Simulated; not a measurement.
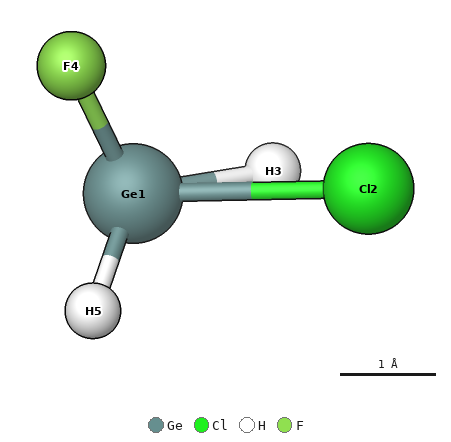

*The structure as given in the input (ball-and-stick view, seen at an oblique angle; atoms are numbered from 1 in the order of the input). Sticks mark near contacts.*

## Run report: GeH2ClF, molecular dynamics (part 1 of 3)

- system: GeH2ClF
- method: RKS B3LYP-D4/def2-SVP

It belongs to a series of runs on one base structure; here: dynamics from the highest image of the converged band. Figures and captions count atoms from 1; the log counts them from 0 in places.

Input:
```yaml
crystal:
  periodic: [false, false, false]
  atoms:
    - { symbol: Ge, position_ang: [0.230249, -0.059511, -0.435165] }
    - { symbol: Cl, position_ang: [1.226385, -0.056295, 1.912956] }
    - { symbol: H, position_ang: [1.696182, 0.086838, 0.312205] }
    - { symbol: F, position_ang: [-0.791734, 1.359516, -0.426339] }
    - { symbol: H, position_ang: [-0.791282, -1.224448, -0.252957] }
basis:
  gaussian: { orbitals: def2-SVP }
hamiltonian:
  xc: b3lyp
  dispersion: d4
md:
  timestep: 0.5
  n_steps: 200
  ensemble: nve
  temperature: 100.0
  initial_velocities: maxwell_boltzmann
  seed: 2134
```

Hardware: 1 thread of Arm Neoverse V2, 24 GiB of memory available, shared host.

Launched with:
```bash
dft run input.yaml --threads 1 --pin off --max-ram 2048MiB --backend cpu --events-out ev --progress --plain --runs-dir out
```

Log:
```
Engine: dft, aarch64-unknown-linux-gnu
Functional definition: B3LYP
  parameter a0 = 0.2
  parameter ax = 0.72
  parameter ac = 0.81
  exchange = (1 - a0 - ax)*slater_x + ax*b88_x + a0*exact_x
  correlation = (1 - ac)*vwn_rpa_c + ac*lyp_c
760 factors; integrals over basis functions are off by at most 3.6e-4 eV
mean field evaluation 1: about -71776.0485 eV, gradient 3.7e1 eV
mean field evaluation 2: about -71767.8992 eV, gradient 8.0e1 eV
mean field evaluation 4: about -71778.3326 eV, gradient 3.9e0 eV
mean field evaluation 8: about -71778.3751 eV, gradient 3.2e-2 eV
mean field evaluation 16: about -71778.3752 eV, gradient 2.4e-5 eV
mean field -71778.37515181 eV, -2637.8066336988 hartree, gradient 2.4e-5 eV, S^2 0.000000; 0 other end points of the search recorded, 0 dependent functions left out
the calculation of the forces begins
reference -71778.37535411 eV, -2637.8066411333 hartree; 30, 30 occupied and 44, 44 virtual orbitals, 760 factors
md step     0: t =     0.00 fs  T =   100.0 K  F+E_penalty+E_count = -71778.51805329 eV  E_kin = 0.038778 eV  conserved = -71778.47927529 eV  (26 SCF iters)
these checks for a lower state are left out or cut short: starts, cluster_reference, orbital_swaps, neighbouring_geometries, increment
760 factors; integrals over basis functions are off by at most 3.6e-4 eV
mean field -71778.37510689 eV, -2637.8066320483 hartree, gradient 2.6e-5 eV, S^2 0.000000; 0 other end points of the search recorded, 0 dependent functions left out
the calculation of the forces begins
reference -71778.37530917 eV, -2637.8066394819 hartree; 30, 30 occupied and 44, 44 virtual orbitals, 760 factors
md step     1: t =     0.50 fs  T =    99.7 K  F+E_penalty+E_count = -71778.51794170 eV  E_kin = 0.038668 eV  conserved = -71778.47927375 eV  (24 SCF iters)
[... from here on the SCF iterations and repeated set-up lines of each step are left out, up to the last step ...]
md step     2: t =     1.00 fs  T =    98.0 K  F+E_penalty+E_count = -71778.51728447 eV  E_kin = 0.038016 eV  conserved = -71778.47926852 eV  (24 SCF iters)
md step     3: t =     1.50 fs  T =    95.2 K  F+E_penalty+E_count = -71778.51616329 eV  E_kin = 0.036904 eV  conserved = -71778.47925978 eV  (24 SCF iters)
md step     4: t =     2.00 fs  T =    91.5 K  F+E_penalty+E_count = -71778.51471165 eV  E_kin = 0.035463 eV  conserved = -71778.47924898 eV  (23 SCF iters)
md step     5: t =     2.50 fs  T =    87.3 K  F+E_penalty+E_count = -71778.51310014 eV  E_kin = 0.033863 eV  conserved = -71778.47923708 eV  (24 SCF iters)
md step     6: t =     3.00 fs  T =    83.3 K  F+E_penalty+E_count = -71778.51152022 eV  E_kin = 0.032295 eV  conserved = -71778.47922478 eV  (25 SCF iters)
md step     7: t =     3.50 fs  T =    79.8 K  F+E_penalty+E_count = -71778.51016701 eV  E_kin = 0.030954 eV  conserved = -71778.47921343 eV  (25 SCF iters)
md step     8: t =     4.00 fs  T =    77.4 K  F+E_penalty+E_count = -71778.50922089 eV  E_kin = 0.030017 eV  conserved = -71778.47920400 eV  (24 SCF iters)
md step     9: t =     4.50 fs  T =    76.4 K  F+E_penalty+E_count = -71778.50883286 eV  E_kin = 0.029636 eV  conserved = -71778.47919701 eV  (24 SCF iters)
md step    10: t =     5.00 fs  T =    77.2 K  F+E_penalty+E_count = -71778.50911500 eV  E_kin = 0.029922 eV  conserved = -71778.47919273 eV  (25 SCF iters)
md step    11: t =     5.50 fs  T =    79.8 K  F+E_penalty+E_count = -71778.51013670 eV  E_kin = 0.030946 eV  conserved = -71778.47919096 eV  (25 SCF iters)
md step    12: t =     6.00 fs  T =    84.4 K  F+E_penalty+E_count = -71778.51192772 eV  E_kin = 0.032737 eV  conserved = -71778.47919109 eV  (25 SCF iters)
md step    13: t =     6.50 fs  T =    91.0 K  F+E_penalty+E_count = -71778.51448745 eV  E_kin = 0.035295 eV  conserved = -71778.47919228 eV  (25 SCF iters)
md step    14: t =     7.00 fs  T =    99.6 K  F+E_penalty+E_count = -71778.51779876 eV  E_kin = 0.038605 eV  conserved = -71778.47919351 eV  (25 SCF iters)
md step    15: t =     7.50 fs  T =   110.0 K  F+E_penalty+E_count = -71778.52184425 eV  E_kin = 0.042651 eV  conserved = -71778.47919351 eV  (25 SCF iters)
md step    16: t =     8.00 fs  T =   122.3 K  F+E_penalty+E_count = -71778.52662339 eV  E_kin = 0.047432 eV  conserved = -71778.47919154 eV  (26 SCF iters)
md step    17: t =     8.50 fs  T =   136.6 K  F+E_penalty+E_count = -71778.53216579 eV  E_kin = 0.052979 eV  conserved = -71778.47918709 eV  (26 SCF iters)
md step    18: t =     9.00 fs  T =   153.1 K  F+E_penalty+E_count = -71778.53854009 eV  E_kin = 0.059360 eV  conserved = -71778.47918009 eV  (27 SCF iters)
md step    19: t =     9.50 fs  T =   172.0 K  F+E_penalty+E_count = -71778.54585568 eV  E_kin = 0.066685 eV  conserved = -71778.47917113 eV  (28 SCF iters)
md step    20: t =    10.00 fs  T =   193.7 K  F+E_penalty+E_count = -71778.55425565 eV  E_kin = 0.075094 eV  conserved = -71778.47916152 eV  (27 SCF iters)
md step    21: t =    10.50 fs  T =   218.5 K  F+E_penalty+E_count = -71778.56389951 eV  E_kin = 0.084747 eV  conserved = -71778.47915284 eV  (28 SCF iters)
md step    22: t =    11.00 fs  T =   247.0 K  F+E_penalty+E_count = -71778.57493714 eV  E_kin = 0.095789 eV  conserved = -71778.47914823 eV  (27 SCF iters)
md step    23: t =    11.50 fs  T =   279.3 K  F+E_penalty+E_count = -71778.58746865 eV  E_kin = 0.108318 eV  conserved = -71778.47915054 eV  (28 SCF iters)
md step    24: t =    12.00 fs  T =   315.5 K  F+E_penalty+E_count = -71778.60149720 eV  E_kin = 0.122333 eV  conserved = -71778.47916425 eV  (28 SCF iters)
md step    25: t =    12.50 fs  T =   355.0 K  F+E_penalty+E_count = -71778.61687017 eV  E_kin = 0.137676 eV  conserved = -71778.47919374 eV  (29 SCF iters)
md step    26: t =    13.00 fs  T =   397.1 K  F+E_penalty+E_count = -71778.63322068 eV  E_kin = 0.153978 eV  conserved = -71778.47924309 eV  (30 SCF iters)
md step    27: t =    13.50 fs  T =   440.0 K  F+E_penalty+E_count = -71778.64991928 eV  E_kin = 0.170605 eV  conserved = -71778.47931387 eV  (29 SCF iters, 3 dispersion substeps)
md step    28: t =    14.00 fs  T =   481.4 K  F+E_penalty+E_count = -71778.66606845 eV  E_kin = 0.186667 eV  conserved = -71778.47940163 eV  (30 SCF iters, 3 dispersion substeps)
md step    29: t =    14.50 fs  T =   518.5 K  F+E_penalty+E_count = -71778.68057387 eV  E_kin = 0.201079 eV  conserved = -71778.47949442 eV  (30 SCF iters, 3 dispersion substeps)
md step    30: t =    15.00 fs  T =   548.7 K  F+E_penalty+E_count = -71778.69234148 eV  E_kin = 0.212773 eV  conserved = -71778.47956855 eV  (30 SCF iters, 3 dispersion substeps)
md step    31: t =    15.50 fs  T =   570.0 K  F+E_penalty+E_count = -71778.70063039 eV  E_kin = 0.221038 eV  conserved = -71778.47959263 eV  (30 SCF iters, 3 dispersion substeps)
md step    32: t =    16.00 fs  T =   582.7 K  F+E_penalty+E_count = -71778.70551016 eV  E_kin = 0.225974 eV  conserved = -71778.47953604 eV  (28 SCF iters, 3 dispersion substeps)
md step    33: t =    16.50 fs  T =   590.2 K  F+E_penalty+E_count = -71778.70826012 eV  E_kin = 0.228870 eV  conserved = -71778.47938979 eV  (28 SCF iters, 3 dispersion substeps)
md step    34: t =    17.00 fs  T =   598.9 K  F+E_penalty+E_count = -71778.71141403 eV  E_kin = 0.232228 eV  conserved = -71778.47918612 eV  (28 SCF iters, 3 dispersion substeps)
md step    35: t =    17.50 fs  T =   616.8 K  F+E_penalty+E_count = -71778.71819036 eV  E_kin = 0.239192 eV  conserved = -71778.47899830 eV  (28 SCF iters, 3 dispersion substeps)
md step    36: t =    18.00 fs  T =   651.0 K  F+E_penalty+E_count = -71778.73135489 eV  E_kin = 0.252438 eV  conserved = -71778.47891691 eV  (28 SCF iters, 3 dispersion substeps)
md step    37: t =    18.50 fs  T =   703.9 K  F+E_penalty+E_count = -71778.75195893 eV  E_kin = 0.272960 eV  conserved = -71778.47899858 eV  (28 SCF iters, 3 dispersion substeps)
md step    38: t =    19.00 fs  T =   772.1 K  F+E_penalty+E_count = -71778.77862189 eV  E_kin = 0.299394 eV  conserved = -71778.47922822 eV  (28 SCF iters, 3 dispersion substeps)
md step    39: t =    19.50 fs  T =   846.6 K  F+E_penalty+E_count = -71778.80781695 eV  E_kin = 0.328293 eV  conserved = -71778.47952386 eV  (25 SCF iters, 3 dispersion substeps)
md step    40: t =    20.00 fs  T =   916.3 K  F+E_penalty+E_count = -71778.83508564 eV  E_kin = 0.355305 eV  conserved = -71778.47978078 eV  (28 SCF iters, 3 dispersion substeps)
md step    41: t =    20.50 fs  T =   971.3 K  F+E_penalty+E_count = -71778.85657788 eV  E_kin = 0.376655 eV  conserved = -71778.47992281 eV  (28 SCF iters, 3 dispersion substeps)
md step    42: t =    21.00 fs  T =  1006.4 K  F+E_penalty+E_count = -71778.87019934 eV  E_kin = 0.390273 eV  conserved = -71778.47992598 eV  (28 SCF iters, 3 dispersion substeps)
md step    43: t =    21.50 fs  T =  1021.7 K  F+E_penalty+E_count = -71778.87599641 eV  E_kin = 0.396185 eV  conserved = -71778.47981183 eV  (28 SCF iters, 3 dispersion substeps)
md step    44: t =    22.00 fs  T =  1021.8 K  F+E_penalty+E_count = -71778.87585027 eV  E_kin = 0.396225 eV  conserved = -71778.47962556 eV  (28 SCF iters, 3 dispersion substeps)
md step    45: t =    22.50 fs  T =  1014.4 K  F+E_penalty+E_count = -71778.87279137 eV  E_kin = 0.393375 eV  conserved = -71778.47941606 eV  (28 SCF iters, 3 dispersion substeps)
md step    46: t =    23.00 fs  T =  1008.3 K  F+E_penalty+E_count = -71778.87023811 eV  E_kin = 0.391014 eV  conserved = -71778.47922399 eV  (28 SCF iters, 3 dispersion substeps)
md step    47: t =    23.50 fs  T =  1011.6 K  F+E_penalty+E_count = -71778.87134196 eV  E_kin = 0.392263 eV  conserved = -71778.47907904 eV  (28 SCF iters, 3 dispersion substeps)
md step    48: t =    24.00 fs  T =  1030.2 K  F+E_penalty+E_count = -71778.87849673 eV  E_kin = 0.399495 eV  conserved = -71778.47900145 eV  (28 SCF iters, 3 dispersion substeps)
md step    49: t =    24.50 fs  T =  1067.6 K  F+E_penalty+E_count = -71778.89300259 eV  E_kin = 0.413999 eV  conserved = -71778.47900341 eV  (29 SCF iters, 3 dispersion substeps)
md step    50: t =    25.00 fs  T =  1123.8 K  F+E_penalty+E_count = -71778.91486184 eV  E_kin = 0.435772 eV  conserved = -71778.47908957 eV  (28 SCF iters, 3 dispersion substeps)
md step    51: t =    25.50 fs  T =  1195.1 K  F+E_penalty+E_count = -71778.94270350 eV  E_kin = 0.463448 eV  conserved = -71778.47925539 eV  (28 SCF iters, 3 dispersion substeps)
md step    52: t =    26.00 fs  T =  1274.9 K  F+E_penalty+E_count = -71778.97386919 eV  E_kin = 0.494388 eV  conserved = -71778.47948165 eV  (28 SCF iters, 3 dispersion substeps)
md step    53: t =    26.50 fs  T =  1353.9 K  F+E_penalty+E_count = -71779.00473091 eV  E_kin = 0.525001 eV  conserved = -71778.47972982 eV  (28 SCF iters, 3 dispersion substeps)
md step    54: t =    27.00 fs  T =  1421.9 K  F+E_penalty+E_count = -71779.03131076 eV  E_kin = 0.551371 eV  conserved = -71778.47993998 eV  (28 SCF iters, 3 dispersion substeps)
md step    55: t =    27.50 fs  T =  1470.4 K  F+E_penalty+E_count = -71779.05021940 eV  E_kin = 0.570182 eV  conserved = -71778.48003758 eV  (28 SCF iters, 3 dispersion substeps)
md step    56: t =    28.00 fs  T =  1495.2 K  F+E_penalty+E_count = -71779.05978039 eV  E_kin = 0.579819 eV  conserved = -71778.47996174 eV  (28 SCF iters, 3 dispersion substeps)
md step    57: t =    28.50 fs  T =  1498.9 K  F+E_penalty+E_count = -71779.06094212 eV  E_kin = 0.581241 eV  conserved = -71778.47970115 eV  (27 SCF iters, 3 dispersion substeps)
md step    58: t =    29.00 fs  T =  1490.7 K  F+E_penalty+E_count = -71779.05740605 eV  E_kin = 0.578075 eV  conserved = -71778.47933074 eV  (28 SCF iters, 3 dispersion substeps)
md step    59: t =    29.50 fs  T =  1484.1 K  F+E_penalty+E_count = -71779.05449359 eV  E_kin = 0.575491 eV  conserved = -71778.47900271 eV  (28 SCF iters, 3 dispersion substeps)
md step    60: t =    30.00 fs  T =  1490.6 K  F+E_penalty+E_count = -71779.05691777 eV  E_kin = 0.578042 eV  conserved = -71778.47887536 eV  (28 SCF iters, 3 dispersion substeps)
md step    61: t =    30.50 fs  T =  1515.0 K  F+E_penalty+E_count = -71779.06650419 eV  E_kin = 0.587490 eV  conserved = -71778.47901466 eV  (28 SCF iters, 3 dispersion substeps)
md step    62: t =    31.00 fs  T =  1552.2 K  F+E_penalty+E_count = -71779.08124897 eV  E_kin = 0.601899 eV  conserved = -71778.47935039 eV  (28 SCF iters, 3 dispersion substeps)
md step    63: t =    31.50 fs  T =  1590.1 K  F+E_penalty+E_count = -71779.09633800 eV  E_kin = 0.616615 eV  conserved = -71778.47972300 eV  (28 SCF iters, 3 dispersion substeps)
md step    64: t =    32.00 fs  T =  1615.5 K  F+E_penalty+E_count = -71779.10644720 eV  E_kin = 0.626463 eV  conserved = -71778.47998387 eV  (28 SCF iters, 3 dispersion substeps)
md step    65: t =    32.50 fs  T =  1619.1 K  F+E_penalty+E_count = -71779.10792399 eV  E_kin = 0.627861 eV  conserved = -71778.48006275 eV  (28 SCF iters, 3 dispersion substeps)
md step    66: t =    33.00 fs  T =  1598.5 K  F+E_penalty+E_count = -71779.09985561 eV  E_kin = 0.619884 eV  conserved = -71778.47997189 eV  (28 SCF iters, 3 dispersion substeps)
md step    67: t =    33.50 fs  T =  1558.0 K  F+E_penalty+E_count = -71779.08391665 eV  E_kin = 0.604146 eV  conserved = -71778.47977096 eV  (30 SCF iters, 3 dispersion substeps)
md step    68: t =    34.00 fs  T =  1505.9 K  F+E_penalty+E_count = -71779.06347815 eV  E_kin = 0.583947 eV  conserved = -71778.47953093 eV  (30 SCF iters, 3 dispersion substeps)
md step    69: t =    34.50 fs  T =  1452.4 K  F+E_penalty+E_count = -71779.04253414 eV  E_kin = 0.563228 eV  conserved = -71778.47930606 eV  (30 SCF iters, 3 dispersion substeps)
md step    70: t =    35.00 fs  T =  1407.2 K  F+E_penalty+E_count = -71779.02482095 eV  E_kin = 0.545688 eV  conserved = -71778.47913282 eV  (30 SCF iters, 3 dispersion substeps)
md step    71: t =    35.50 fs  T =  1377.6 K  F+E_penalty+E_count = -71779.01322304 eV  E_kin = 0.534193 eV  conserved = -71778.47903052 eV  (30 SCF iters, 3 dispersion substeps)
md step    72: t =    36.00 fs  T =  1367.9 K  F+E_penalty+E_count = -71779.00944133 eV  E_kin = 0.530433 eV  conserved = -71778.47900806 eV  (30 SCF iters, 3 dispersion substeps)
md step    73: t =    36.50 fs  T =  1379.1 K  F+E_penalty+E_count = -71779.01383914 eV  E_kin = 0.534772 eV  conserved = -71778.47906730 eV  (29 SCF iters, 3 dispersion substeps)
md step    74: t =    37.00 fs  T =  1408.5 K  F+E_penalty+E_count = -71779.02540979 eV  E_kin = 0.546205 eV  conserved = -71778.47920441 eV  (30 SCF iters, 3 dispersion substeps)
md step    75: t =    37.50 fs  T =  1450.4 K  F+E_penalty+E_count = -71779.04185094 eV  E_kin = 0.562444 eV  conserved = -71778.47940711 eV  (30 SCF iters, 3 dispersion substeps)
md step    76: t =    38.00 fs  T =  1496.0 K  F+E_penalty+E_count = -71779.05978545 eV  E_kin = 0.580136 eV  conserved = -71778.47964937 eV  (26 SCF iters, 3 dispersion substeps)
md step    77: t =    38.50 fs  T =  1535.2 K  F+E_penalty+E_count = -71779.07520778 eV  E_kin = 0.595322 eV  conserved = -71778.47988541 eV  (30 SCF iters, 3 dispersion substeps)
md step    78: t =    39.00 fs  T =  1558.1 K  F+E_penalty+E_count = -71779.08423337 eV  E_kin = 0.604185 eV  conserved = -71778.48004861 eV  (30 SCF iters, 3 dispersion substeps)
md step    79: t =    39.50 fs  T =  1557.8 K  F+E_penalty+E_count = -71779.08414116 eV  E_kin = 0.604075 eV  conserved = -71778.48006588 eV  (29 SCF iters, 3 dispersion substeps)
md step    80: t =    40.00 fs  T =  1533.3 K  F+E_penalty+E_count = -71779.07448575 eV  E_kin = 0.594597 eV  conserved = -71778.47988883 eV  (29 SCF iters, 3 dispersion substeps)
md step    81: t =    40.50 fs  T =  1491.2 K  F+E_penalty+E_count = -71779.05779293 eV  E_kin = 0.578256 eV  conserved = -71778.47953739 eV  (29 SCF iters, 3 dispersion substeps)
md step    82: t =    41.00 fs  T =  1444.3 K  F+E_penalty+E_count = -71779.03920770 eV  E_kin = 0.560082 eV  conserved = -71778.47912587 eV  (29 SCF iters, 3 dispersion substeps)
md step    83: t =    41.50 fs  T =  1407.8 K  F+E_penalty+E_count = -71779.02476085 eV  E_kin = 0.545931 eV  conserved = -71778.47883022 eV  (29 SCF iters, 3 dispersion substeps)
md step    84: t =    42.00 fs  T =  1392.5 K  F+E_penalty+E_count = -71779.01877527 eV  E_kin = 0.539983 eV  conserved = -71778.47879268 eV  (29 SCF iters, 3 dispersion substeps)
md step    85: t =    42.50 fs  T =  1399.7 K  F+E_penalty+E_count = -71779.02179157 eV  E_kin = 0.542763 eV  conserved = -71778.47902832 eV  (30 SCF iters, 3 dispersion substeps)
md step    86: t =    43.00 fs  T =  1420.7 K  F+E_penalty+E_count = -71779.03033719 eV  E_kin = 0.550922 eV  conserved = -71778.47941511 eV  (29 SCF iters, 3 dispersion substeps)
md step    87: t =    43.50 fs  T =  1441.3 K  F+E_penalty+E_count = -71779.03868715 eV  E_kin = 0.558911 eV  conserved = -71778.47977634 eV  (28 SCF iters, 3 dispersion substeps)
md step    88: t =    44.00 fs  T =  1447.9 K  F+E_penalty+E_count = -71779.04145769 eV  E_kin = 0.561476 eV  conserved = -71778.47998129 eV  (28 SCF iters, 3 dispersion substeps)
md step    89: t =    44.50 fs  T =  1432.7 K  F+E_penalty+E_count = -71779.03557811 eV  E_kin = 0.555586 eV  conserved = -71778.47999185 eV  (29 SCF iters, 3 dispersion substeps)
md step    90: t =    45.00 fs  T =  1395.3 K  F+E_penalty+E_count = -71779.02092317 eV  E_kin = 0.541077 eV  conserved = -71778.47984609 eV  (28 SCF iters, 3 dispersion substeps)
md step    91: t =    45.50 fs  T =  1341.4 K  F+E_penalty+E_count = -71778.99979480 eV  E_kin = 0.520180 eV  conserved = -71778.47961468 eV  (29 SCF iters, 3 dispersion substeps)
md step    92: t =    46.00 fs  T =  1280.4 K  F+E_penalty+E_count = -71778.97586261 eV  E_kin = 0.496495 eV  conserved = -71778.47936716 eV  (29 SCF iters, 3 dispersion substeps)
md step    93: t =    46.50 fs  T =  1222.2 K  F+E_penalty+E_count = -71778.95308872 eV  E_kin = 0.473935 eV  conserved = -71778.47915407 eV  (29 SCF iters, 3 dispersion substeps)
md step    94: t =    47.00 fs  T =  1175.7 K  F+E_penalty+E_count = -71778.93490981 eV  E_kin = 0.455904 eV  conserved = -71778.47900579 eV  (26 SCF iters, 3 dispersion substeps)
md step    95: t =    47.50 fs  T =  1147.0 K  F+E_penalty+E_count = -71778.92372052 eV  E_kin = 0.444781 eV  conserved = -71778.47893936 eV  (29 SCF iters, 3 dispersion substeps)
md step    96: t =    48.00 fs  T =  1138.9 K  F+E_penalty+E_count = -71778.92059060 eV  E_kin = 0.441630 eV  conserved = -71778.47896098 eV  (29 SCF iters, 3 dispersion substeps)
md step    97: t =    48.50 fs  T =  1150.3 K  F+E_penalty+E_count = -71778.92515116 eV  E_kin = 0.446081 eV  conserved = -71778.47907033 eV  (29 SCF iters, 3 dispersion substeps)
md step    98: t =    49.00 fs  T =  1176.8 K  F+E_penalty+E_count = -71778.93560886 eV  E_kin = 0.456350 eV  conserved = -71778.47925879 eV  (28 SCF iters, 3 dispersion substeps)
md step    99: t =    49.50 fs  T =  1210.5 K  F+E_penalty+E_count = -71778.94891103 eV  E_kin = 0.469407 eV  conserved = -71778.47950450 eV  (29 SCF iters, 3 dispersion substeps)
md step   100: t =    50.00 fs  T =  1241.3 K  F+E_penalty+E_count = -71778.96113196 eV  E_kin = 0.481366 eV  conserved = -71778.47976597 eV  (29 SCF iters, 3 dispersion substeps)
md step   101: t =    50.50 fs  T =  1258.9 K  F+E_penalty+E_count = -71778.96816761 eV  E_kin = 0.488189 eV  conserved = -71778.47997813 eV  (29 SCF iters, 3 dispersion substeps)
md step   102: t =    51.00 fs  T =  1255.1 K  F+E_penalty+E_count = -71778.96677101 eV  E_kin = 0.486710 eV  conserved = -71778.48006120 eV  (29 SCF iters, 3 dispersion substeps)
md step   103: t =    51.50 fs  T =  1227.1 K  F+E_penalty+E_count = -71778.95577470 eV  E_kin = 0.475826 eV  conserved = -71778.47994855 eV  (29 SCF iters, 3 dispersion substeps)
md step   104: t =    52.00 fs  T =  1179.6 K  F+E_penalty+E_count = -71778.93705556 eV  E_kin = 0.457422 eV  conserved = -71778.47963344 eV  (29 SCF iters, 3 dispersion substeps)
```

The B3LYP-D4/def2-SVP dynamics run behind this (5 atoms in its input) needed 7 min of wall time on one thread of Arm Neoverse V2. The machine was shared, so the time is rough. The program was a development build.
